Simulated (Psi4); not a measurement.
# UCAM-B3LYP/aug-pcseg-2 (density fitting with def2-universal-jkfit, sweep point 3) run of CBrCl (SMILES Cl[C]Br)

Aim: the energy change on altering one bond length of CBrCl at UCAM-B3LYP/aug-pcseg-2 (density fitting with def2-universal-jkfit, sweep point 3), from 2 runs. 

The calculation is run with Psi4 1.11.

## 1. The molecule

CBrCl has 3 atoms, charge 0, and is taken as a triplet. SMILES: `Cl[C]Br`. The coordinates come from a GFN2-xTB relaxation.

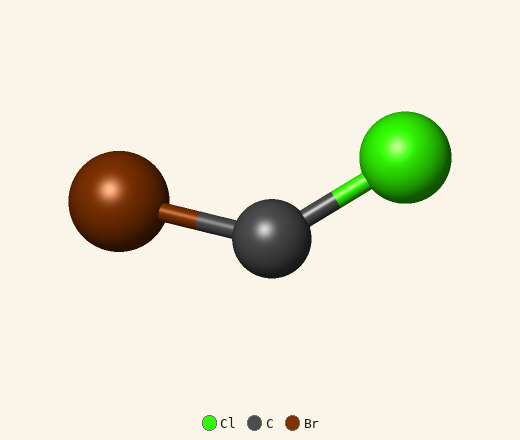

Viewed from a chosen angle; chlorine green, carbon dark grey, bromine brown.

## 2. The energy at UCAM-B3LYP/aug-pcseg-2 (density fitting with def2-universal-jkfit, sweep point 3)

The input, input.dat:

```
memory 1.6 GB

molecule mol {
  0 3
  Cl     1.59084704    -2.39454756     0.61739242
  C     -0.66066715    -0.51568736    -0.41685469
  Br    -0.93017989     2.91023492    -0.20053774
  units au
  symmetry c1
}

set basis aug-pcseg-2
set reference uks
set puream true
set scf_type df
set dft_radial_points 99
set dft_spherical_points 590
set maxiter 100
set df_basis_scf def2-universal-jkfit

result, w = energy("cam-b3lyp", return_wfn=True)
print_variables()
```

On the command line:

```bash
$ psi4 -i input.dat -o output.dat -n 1
```

output.dat:

```text
[...]
  Running in c1 symmetry.
[...]
  Nuclear repulsion =  194.127064001984877
[...]
  Multiplicity = 3
[...]
  Nalpha       = 30
  Nbeta        = 28
[...]
    Number of basis functions: 155
[...]
   @DF-UKS iter   1: -3072.29374603575116   -1.27307e+00   7.32724e-03 ADIIS/DIIS
[...]
   @DF-UKS iter  10: -3072.52775086210568   -3.74775e-08   3.52653e-07 DIIS
[...]
   @S^2 Observed:                2.010116485E+00
[...]
    Orbital Energies [Eh]
    ---------------------
    Alpha Occupied:
       1A   -482.859307     2A   -101.633295     3A    -62.533656
       4A    -56.347824     5A    -56.344175     6A    -56.344154
       7A    -10.371064     8A     -9.577791     9A     -8.796420
      10A     -7.340211    11A     -7.332427    12A     -7.332418
      13A     -6.628208    14A     -6.616745    15A     -6.616461
      16A     -2.744675    17A     -2.741210    18A     -2.740981
      19A     -2.731838    20A     -2.731836    21A     -1.013307
      22A     -0.918871    23A     -0.689205    24A     -0.539467
      25A     -0.497241    26A     -0.495307    27A     -0.408485
      28A     -0.395864    29A     -0.331342    30A     -0.274994
    Alpha Virtual:
[...]
  @DF-UKS Final Energy: -3072.52775086210568
   => Energetics <=
    Nuclear Repulsion Energy =            194.1270640019848770
    One-Electron Energy =               -4655.2733218746343482
    Two-Electron Energy =                1485.7737468389484548
    DFT Exchange-Correlation Energy =     -97.1552398284046035
    Empirical Dispersion Energy =           0.0000000000000000
    VV10 Nonlocal Energy =                  0.0000000000000000
    Total Energy =                      -3072.5277508621056768
[...]
 Multipole Moments:
 ------------------------------------------------------------------------------------
     Multipole            Electronic (a.u.)      Nuclear  (a.u.)        Total (a.u.)
 ------------------------------------------------------------------------------------
 L = 1.  Multiply by 2.5417464519 to convert [e a0] to [Debye]
 Dipole X            :         -2.2511822            2.3767327            0.1255505
 Dipole Y            :          6.4445361           -6.3567514            0.0877847
 Dipole Z            :          0.0000000           -0.0000000            0.0000000
 Magnitude           :                                                    0.1531962
[...]
```

Run time: 27 s. Hardware: 1 thread of Intel Xeon at 2.70GHz, shared host; peak memory 1.1 GiB.

## 3. The distorted shape, same level

The input, input.in:

```
memory 1600 mb

molecule geom {
  0 3
  Cl     1.72560719    -4.10754461     0.50923206
  C     -0.52590700    -2.22868441    -0.52501505
  Br    -0.93017989     2.91023492    -0.20053774
  units bohr
  symmetry c1
}

set reference uks
set puream true
set scf_type df
set dft_radial_points 99
set dft_spherical_points 590
set maxiter 100
set df_basis_scf def2-universal-jkfit

energy("cam-b3lyp/aug-pcseg-2")
print_variables()
```

On the command line:

```bash
$ psi4 -i input.in -o input.out -n 1
```

input.out:

```text
[...]
  Running in c1 symmetry.
[...]
  Nuclear repulsion =  152.404791336002972
[...]
  Multiplicity = 3
[...]
  Nalpha       = 30
  Nbeta        = 28
[...]
    Number of basis functions: 155
[...]
   @DF-UKS iter   1: -3072.12213816101666   -1.62686e+00   7.82514e-03 ADIIS/DIIS
[...]
   @DF-UKS iter  15: -3072.46535079205114   -5.55299e-07   9.63538e-07 DIIS
[...]
   @S^2 Observed:                2.034949197E+00
[...]
    Orbital Energies [Eh]
    ---------------------
    Alpha Occupied:
       1A   -482.837938     2A   -101.666241     3A    -62.511185
       4A    -56.328121     5A    -56.321090     6A    -56.321001
       7A    -10.400719     8A     -9.610972     9A     -8.773080
      10A     -7.371489    11A     -7.367086    12A     -7.365484
      13A     -6.610236    14A     -6.591009    15A     -6.590697
      16A     -2.724170    17A     -2.719551    18A     -2.719285
      19A     -2.705091    20A     -2.705091    21A     -1.030457
      22A     -0.857753    23A     -0.704749    24A     -0.505939
      25A     -0.492156    26A     -0.476851    27A     -0.384206
      28A     -0.371296    29A     -0.369642    30A     -0.307916
    Alpha Virtual:
[...]
  @DF-UKS Final Energy: -3072.46535079205114
   => Energetics <=
    Nuclear Repulsion Energy =            152.4047913360029725
    One-Electron Energy =               -4572.2412966617284837
    Two-Electron Energy =                1444.4127652475181094
    DFT Exchange-Correlation Energy =     -97.0416107138436246
    Empirical Dispersion Energy =           0.0000000000000000
    VV10 Nonlocal Energy =                  0.0000000000000000
    Total Energy =                      -3072.4653507920511402
[...]
 Multipole Moments:
 ------------------------------------------------------------------------------------
     Multipole            Electronic (a.u.)      Nuclear  (a.u.)        Total (a.u.)
 ------------------------------------------------------------------------------------
 L = 1.  Multiply by 2.5417464519 to convert [e a0] to [Debye]
 Dipole X            :         -2.0018282            2.4667634            0.4649352
 Dipole Y            :          7.9470556           -8.6965920           -0.7495363
 Dipole Z            :          0.0000000           -0.0000000            0.0000000
 Magnitude           :                                                    0.8820258
[...]
```

Wall time 34 s (1 thread of Intel Xeon at 2.70GHz, shared host); peak memory 1.1 GiB.

## 4. What came out

At UCAM-B3LYP/aug-pcseg-2 (density fitting with def2-universal-jkfit, sweep point 3):

| quantity | value |
| --- | --- |
| first shape: total energy | -3072.52775 Eh |
| first shape: dipole moment | 0.39 D |
| first shape: HOMO energy (highest over α and β) | -7.48 eV |
| first shape: LUMO energy (lowest over α and β) | -2.20 eV |
| first shape: ⟨S²⟩ | 2.010 |
| distorted shape: total energy | -3072.46535 Eh |
| distorted shape: dipole moment | 2.24 D |
| distorted shape: HOMO energy (highest over α and β) | -8.38 eV |
| distorted shape: LUMO energy (lowest over α and β) | -4.27 eV |
| distorted shape: ⟨S²⟩ | 2.035 |
| energy change with the C2–Br3 bond stretched from 1.822 to 2.733 Å | 1.698 eV |

What this shows: With the C2–Br3 bond stretched from 1.822 to 2.733 Å the energy rises by 1.70 eV (39 kcal/mol). The first shape isn't relaxed at this level, so the change isn't measured from a minimum.
